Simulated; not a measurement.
```xyz
14
Lattice="6.4348 0.0000 0.0000 -3.2174 5.5727 0.0000 0.0000 0.0000 20.7955" Properties=species:S:1:pos:R:3 pbc="T T T"
Zr    0.0000    1.8576    6.4955
Zr   -1.6087    4.6439    6.4955
Zr    3.2174    1.8576    6.4955
Zr    1.6087    4.6439    6.4955
Zr    1.6087    0.9288    4.0000
Zr    0.0000    3.7152    4.0000
Zr    4.8261    0.9288    4.0000
Zr    3.2174    3.7152    4.0000
N     0.0000    0.0000    5.2477
N    -1.6087    2.7864    5.2477
N     3.2174    0.0000    5.2477
N     1.6087    2.7864    5.2477
N     0.0000    3.7152    9.6955
N     0.0000    3.7152   10.7956
```

A point of a scan over the structure, not its minimum; not relaxed (largest force 0.6 eV/Å); PAW files of the earlier set (soft_1).

Computed with an electronic-structure code, DFT PBE+D3(BJ), scalar-relativistic, plane waves, PAW.

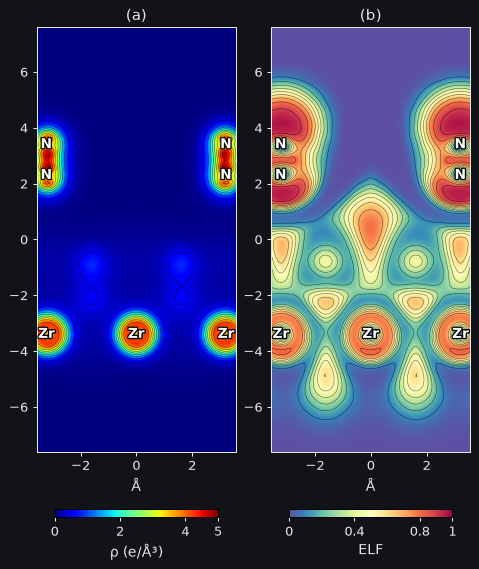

Zr$_{4}$N$_{3}$ (slab). (a) valence charge density (pseudo); (b) ELF on the (100) plane of the calculation cell, a cut from vacuum to vacuum.

In a PAW calculation such maps are meaningful between the atoms, not at the nuclei.

Q: Describe what can be read from this map.

A: The section cuts through Zr and N sites.
Atoms just off the plane (Zr, 0.9 Å away and N, 0.9 Å away) can leave unmarked features too.
N–N (1.10 Å): ρ is about 4.6 e/Å³ halfway; the ELF peaks at about 0.85 between the atoms.
Zr–Zr (3.22 Å): ρ is about 0.19 e/Å³ halfway; the ELF is about 0.20 at the midpoint; no shared electron pair shows on this line.
The density dies away to nearly zero in the vacuum.
The features right at Zr lie inside the PAW spheres, where the map follows smoothed inner orbitals and isn't to be read closely.

Timing: the PBE+D3(BJ) single point behind this (14 atoms in its input) took 58 s (wall time) on one thread of Arm Neoverse V1, with a peak memory of 0.91 GiB. Command: `dft run input.yaml --threads 1 --pin off --max-ram 3072MiB --backend cpu --events-out ev --progress --plain --runs-dir out`. The host was shared, and the program was a development build.
